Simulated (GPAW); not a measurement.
CH$_{4}$F$_{2}$Si: atomisation calculation

- system: CH$_{4}$F$_{2}$Si, SMILES FC[SiH2]F
- method: PBE/plane waves, RKS, scalar-relativistic datasets (GPAW 26.7.0)

The geometry comes from this level: GFN2-xTB.

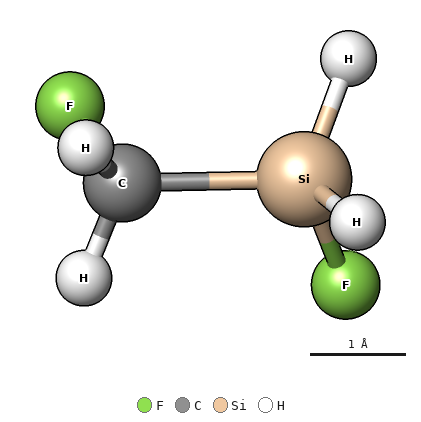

*The structure (ball-and-stick view, seen at a tilt).*

Bond lengths as drawn: C–F 1.38 Å, C–H 1.09 Å, C–Si 1.92 Å, F–Si 1.61 Å and H–Si 1.45 Å.

Input file (CH4F2Si.py):
```python
import numpy as np
from ase import Atoms
from ase.units import Bohr
from gpaw import GPAW, PW

positions_bohr = np.array(
              [[ -0.959338,   3.249592,  -1.331596],
               [ -0.446467,   1.661542,   0.678053],
               [  0.629222,  -1.584025,  -0.509073],
               [ -1.880523,  -3.222626,  -1.000421],
               [ -2.186262,   1.555830,   1.788890],
               [  0.991067,   2.619179,   1.809583],
               [  1.962537,  -2.905341,   1.497684],
               [  1.889764,  -1.374152,  -2.933120]])
system = Atoms('FCSiFHHHH', positions=positions_bohr * Bohr)
system.center(vacuum=4.5)

calc = GPAW(mode={'name': 'pw', 'ecut': 400},
            symmetry='off',
            maxiter=100,
            xc='PBE',
            txt='CH4F2Si.txt')
system.calc = calc

e = system.get_potential_energy()
e_mol = {'PBE': e}

e_atom = {}
for symbol in sorted(set(system.symbols)):
    atom = Atoms(symbol, cell=system.cell, pbc=system.pbc)
    atom.center()
    atom.calc = GPAW(mode=PW(400),
                     xc='PBE',
                     maxiter=150,
                     symmetry='off',
                     hund=True,
                     txt=f'{symbol}_atom.txt')
    e = atom.get_potential_energy()
    e_atom[symbol] = {'PBE': e}

atomisation = {xc: sum(e_atom[x][xc] for x in system.symbols) - e_mol[xc] for xc in e_mol}
for xc, de in atomisation.items():
    print(f'{xc:32} {de:9.3f} eV')
```

Launched with:
```bash
python CH4F2Si.py > CH4F2Si.log
```

Log:
```
PBE                                 29.656 eV
```

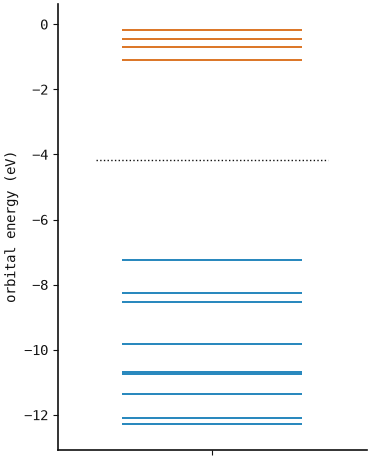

*Orbital energies near the frontier; the dotted line parts filled from empty levels, and levels within 0.02 eV of each other stand side by side.*

Highest filled −7.26 eV, lowest empty −1.08 eV, 6.18 eV apart.

Key numbers:

| quantity | value |
| --- | --- |
| outcome | converged |
| energy relative to the program's reference atoms | −35.2770 eV |
| atomisation energy | 29.656 eV |
| HOMO | −7.26 eV |
| LUMO | −1.08 eV |
| dipole moment | 2.01 D |
| hardware | 1 thread of AMD EPYC (Zen 3), 189 GiB of memory available, shared host |
| wall time | 2.6 min |
| peak memory | 1.2 GiB |
